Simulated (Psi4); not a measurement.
## Polarizability calculation of CHAlFO (charge +1)

- system: CHAlFO, charge +1, SMILES [O+]#[C][AlH][F]
- method: HF/6-311++G(3df,3pd), RHF (Psi4 1.11)

The geometry comes from this level: GFN2-xTB.

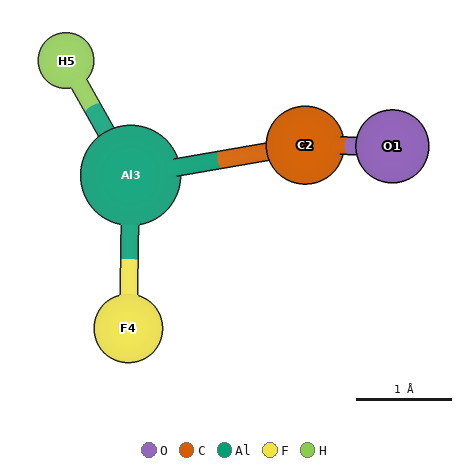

The input geometry (ball-and-stick view, seen at a tilt; atoms are numbered from 1 in the order of the input). Sticks mark near contacts. Bond lengths as drawn: Al–C 2.20 Å, Al–F 1.62 Å, Al–H 1.49 Å and C–O 1.10 Å.

Input (job.dat):
```
memory 1.6 GB

molecule {
  1 1
  O      0.875470    -1.765280     1.316800
  C      0.590070    -0.886690     0.714870
  Al    -0.292060     0.719910    -0.510680
  F     -1.742320     0.033220    -0.702740
  H      0.568840     1.898850    -0.818240
}

set basis 6-311++G(3df,3pd)

result, w = properties('scf', properties=['dipole_polarizabilities'], return_wfn=True)
```

Hardware: 1 thread of Intel Xeon (Granite Rapids), 12 GiB of memory available, shared host.

Launched with:
```bash
psi4 -n 1 job.dat job.out
```

The program's output:
```
Psi4 1.11 release

   => Loading Basis Set <=

    Name: 6-311++G(3DF,3PD)
    Role: ORBITAL
    Keyword: BASIS

         ---------------------------------------------------------
                                   SCF
                              RHF Reference
                        1 Threads,   1525 MiB Core
         ---------------------------------------------------------

  ==> Geometry <==

    Molecular point group: c1
    Full point group: C1

    Geometry (in Angstrom), charge = 1, multiplicity = 1:

       Center              X                  Y                   Z               Mass
    ------------   -----------------  -----------------  -----------------  -----------------
         O            1.133187202182    -1.539805695029     1.294314395973    15.994914619570
         C            0.847787202182    -0.661215695029     0.692384395973    12.000000000000
         AL          -0.034342797818     0.945384304971    -0.533165604027    26.981538530000
         F           -1.484602797818     0.258694304971    -0.725225604027    18.998403162730
         H            0.826557202182     2.124324304971    -0.840725604027     1.007825032230

  Running in c1 symmetry.

  Rotational constants: A =      0.53339  B =      0.10268  C =      0.08610 [cm^-1]
  Rotational constants: A =  15990.52638  B =   3078.18763  C =   2581.29360 [MHz]
  Nuclear repulsion =  125.006586218126358

  Charge       = 1
  Multiplicity = 1
  Electrons    = 36
  Nalpha       = 18
  Nbeta        = 18

  ==> Algorithm <==

  SCF Algorithm Type is DF.
  DIIS enabled.
  MOM disabled.
  Fractional occupation disabled.
  Guess Type is SAD.
  Energy threshold   = 1.00e-06
  Density threshold  = 1.00e-06
  Integral threshold = 1.00e-12

  ==> Primary Basis <==

  Basis Set: 6-311++G(3DF,3PD)
    Blend: 6-311++G(3DF,3PD)
    Number of shells: 64
    Number of basis functions: 182
    Number of Cartesian functions: 207
    Spherical Harmonics?: true
    Max angular momentum: 3

   => Loading Basis Set <=

    Name: (6-311++G(3DF,3PD) AUX)
    Role: JKFIT
    Keyword: DF_BASIS_SCF

  ==> Integral Setup <==

  DFHelper Memory: AOs need 0.123 GiB; user supplied 1.118 GiB.
  SCF_SUBTYPE=INCORE selected. In-core MEM_DF algorithm will be used.
  Using in-core AOs.

  ==> MemDFJK: Density-Fitted J/K Matrices <==

    J tasked:                   Yes
    K tasked:                   Yes
    wK tasked:                   No
    Memory [MiB]:              1144
    Algorithm:                 Core
    Schwarz Cutoff:           1E-12
    Mask sparsity (%):       7.8312
    Fitting Condition:        1E-10

   => Auxiliary Basis Set <=

  Basis Set: (6-311++G(3DF,3PD) AUX)
    Blend: AUG-CC-PVTZ-JKFIT
    Number of shells: 146
    Number of basis functions: 504
    Number of Cartesian functions: 628
    Spherical Harmonics?: true
    Max angular momentum: 4

  Minimum eigenvalue in the overlap matrix is 3.4726135730E-04.
  Reciprocal condition number of the overlap matrix is 4.9404183198E-05.
    Using symmetric orthogonalization.

  ==> Pre-Iterations <==

  SCF Guess: Superposition of Atomic Densities via on-the-fly atomic UHF (no occupation information).

   -------------------------
    Irrep   Nso     Nmo
   -------------------------
     A        182     182
   -------------------------
    Total     182     182
   -------------------------

  ==> Iterations <==

                           Total Energy        Delta E     RMS |[F,P]|

   @DF-RHF iter SAD:  -453.38094594365725   -4.53381e+02   0.00000e+00
   @DF-RHF iter   1:  -454.46288231682934   -1.08194e+00   2.74121e-03 DIIS/ADIIS
   @DF-RHF iter   2:  -454.51646136165510   -5.35790e-02   2.15865e-03 DIIS/ADIIS
   @DF-RHF iter   3:  -454.56274622798151   -4.62849e-02   2.27245e-04 DIIS/ADIIS
   @DF-RHF iter   4:  -454.56347792181236   -7.31694e-04   1.14140e-04 DIIS/ADIIS
   @DF-RHF iter   5:  -454.56364083052307   -1.62909e-04   2.07945e-05 DIIS
   @DF-RHF iter   6:  -454.56365088421632   -1.00537e-05   5.78039e-06 DIIS
   @DF-RHF iter   7:  -454.56365202711902   -1.14290e-06   1.34505e-06 DIIS
   @DF-RHF iter   8:  -454.56365211677542   -8.96564e-08   4.42419e-07 DIIS
  Energy and wave function converged.

  ==> Post-Iterations <==

    Orbital Energies [Eh]
    ---------------------

    Doubly Occupied:

       1A    -58.781101     2A    -26.481522     3A    -20.937154
       4A    -11.636806     5A     -5.187798     6A     -3.504281
       7A     -3.502988     8A     -3.501660     9A     -1.794239
      10A     -1.766839    11A     -1.060167    12A     -0.937764
      13A     -0.900574    14A     -0.900280    15A     -0.884001
      16A     -0.845474    17A     -0.841444    18A     -0.737654

    Virtual:

      19A     -0.192523    20A     -0.148407    21A     -0.119841
      22A     -0.091541    23A     -0.084591    24A     -0.078843
      25A     -0.057828    26A     -0.048350    27A     -0.032701
      28A     -0.006403    29A     -0.006082    30A     -0.000533
      31A      0.001434    32A      0.027806    33A      0.047791
      34A      0.068382    35A      0.082792    36A      0.097575
      37A      0.119683    38A      0.124617    39A      0.127935
      40A      0.171110    41A      0.175418    42A      0.179778
      43A      0.194485    44A      0.221493    45A      0.223439
      46A      0.241123    47A      0.251132    48A      0.252464
      49A      0.287269    50A      0.321634    51A      0.330174
      52A      0.360166    53A      0.381880    54A      0.437091
      55A      0.438535    56A      0.452135    57A      0.460064
      58A      0.509293    59A      0.547219    60A      0.571957
      61A      0.572571    62A      0.585307    63A      0.623073
      64A      0.672584    65A      0.685964    66A      0.703150
      67A      0.710706    68A      0.748011    69A      0.766869
      70A      0.772475    71A      0.844086    72A      0.873888
      73A      0.877413    74A      0.911013    75A      0.930009
      76A      0.938128    77A      1.001940    78A      1.015109
      79A      1.038756    80A      1.045561    81A      1.048070
      82A      1.166983    83A      1.178654    84A      1.275529
      85A      1.288045    86A      1.319238    87A      1.394099
      88A      1.402491    89A      1.415024    90A      1.445638
      91A      1.491018    92A      1.563302    93A      1.573378
      94A      1.623850    95A      1.727083    96A      1.819088
      97A      1.865295    98A      1.871251    99A      1.982059
     100A      1.992515   101A      2.004750   102A      2.132607
     103A      2.307473   104A      2.431547   105A      2.700724
     106A      2.777185   107A      2.780612   108A      2.785465
     109A      2.823010   110A      2.850913   111A      2.894398
     112A      2.912621   113A      2.923844   114A      2.945052
     115A      3.022732   116A      3.070367   117A      3.110452
     118A      3.201184   119A      3.246329   120A      3.246800
     121A      3.333326   122A      3.489891   123A      3.543595
     124A      3.624330   125A      3.637582   126A      3.689812
     127A      3.968018   128A      4.047651   129A      4.377554
     130A      4.400536   131A      4.425538   132A      4.860083
     133A      4.880767   134A      4.999769   135A      5.038226
     136A      5.065098   137A      5.176528   138A      5.176553
     139A      5.323171   140A      5.498328   141A      5.523706
     142A      5.697709   143A      5.703271   144A      5.920195
     145A      6.110797   146A      6.523253   147A      6.533322
     148A      6.769425   149A      6.829905   150A      6.883818
     151A      6.961507   152A      6.964098   153A      6.980077
     154A      7.002943   155A      7.075874   156A      7.090034
     157A      7.095323   158A      7.155236   159A      7.371370
     160A      7.424288   161A      7.477579   162A      8.457685
     163A      8.535772   164A      8.593214   165A      8.624332
     166A      8.825069   167A      9.114491   168A      9.622259
     169A     14.678298   170A     14.687849   171A     15.208841
     172A     15.213699   173A     15.508365   174A     19.985658
     175A     19.997445   176A     20.083594   177A     20.121832
     178A     20.155234   179A     26.012370   180A     51.959924
     181A     68.720647   182A    123.554729

    Final Occupation by Irrep:
              A
    DOCC [    18 ]
    NA   [    18 ]
    NB   [    18 ]

  @DF-RHF Final Energy:  -454.56365211677542

   => Energetics <=

    Nuclear Repulsion Energy =            125.0065862181263583
    One-Electron Energy =                -870.7370751431278677
    Two-Electron Energy =                 291.1668368082260940
    Total Energy =                       -454.5636521167754154

Computation Completed

Properties will be evaluated at   0.000000,   0.000000,   0.000000 [a0]

Properties computed using the SCF density matrix

 Multipole Moments:

 ------------------------------------------------------------------------------------
     Multipole            Electronic (a.u.)      Nuclear  (a.u.)        Total (a.u.)
 ------------------------------------------------------------------------------------

 L = 1.  Multiply by 2.5417464519 to convert [e a0] to [Debye]
 Dipole X            :         -0.9716618            2.2126737            1.2410118
 Dipole Y            :          0.0291872            0.8632822            0.8924694
 Dipole Z            :         -0.4041246            0.3966774           -0.0074471
 Magnitude           :                                                    1.5286162

 ------------------------------------------------------------------------------------

         ---------------------------------------------------------
                       CPSCF Linear Response Solver
         ---------------------------------------------------------

   ==> Requested Responses <==

    Dipole polarizabilities

   ==> Coupled-Perturbed RHF Solver <==

    Maxiter             =         100
    Convergence         =   1.000E-06
    Number of equations =           3
   -----------------------------------------------------
     Iter   Residual RMS      Max RMS  Remain  Time [s]
   -----------------------------------------------------
    Guess      2.052e+00    2.083e+00       3         0
        1      9.443e-01    1.097e+00       3         1
        2      3.076e-01    3.273e-01       3         1
        3      7.912e-02    8.064e-02       3         2
        4      2.294e-02    2.989e-02       3         3
        5      7.321e-03    8.560e-03       3         3
        6      1.728e-03    2.137e-03       3         4
        7      4.388e-04    5.216e-04       3         5
        8      1.397e-04    1.538e-04       3         5
        9      5.480e-05    6.162e-05       3         6
       10      1.794e-05    2.038e-05       3         7
       11      6.069e-06    8.671e-06       3         7
       12      1.703e-06    2.616e-06       3         8
       13      4.303e-07    5.045e-07       0         8
   -----------------------------------------------------

    Solver has converged.

   ==> Response Properties <==

    => Dipole polarizabilities <=

              X          Y          Z
    ----- ---------- ---------- ----------
      X     24.72682   -1.25074    1.83223
      Y     -1.25074   29.43411   -4.68787
      Z      1.83223   -4.68787   25.13452

	total time  =         11 seconds =       0.18 minutes

    Psi4 run time: 0:00:11.92
```

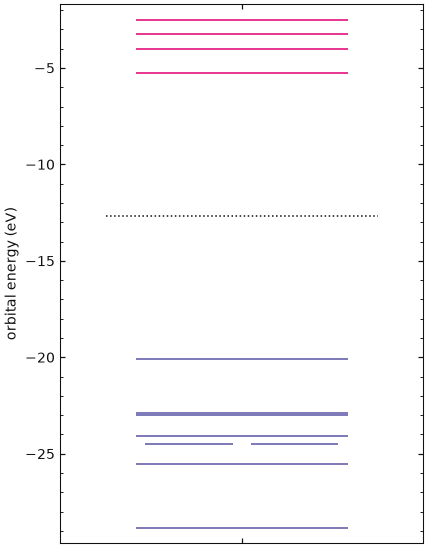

Orbital energies near the frontier; the dotted line parts filled from empty levels, and levels within 0.02 eV of each other stand side by side. Highest filled −20.07 eV, lowest empty −5.24 eV, 14.83 eV apart.

Results in brief:

| quantity | value |
| --- | --- |
| outcome | converged |
| total energy | −454.563652 hartree |
| basis functions | 182 |
| HOMO | −20.07 eV |
| LUMO | −5.24 eV |
| wall time | 14 s |
| peak memory | 0.34 GiB |
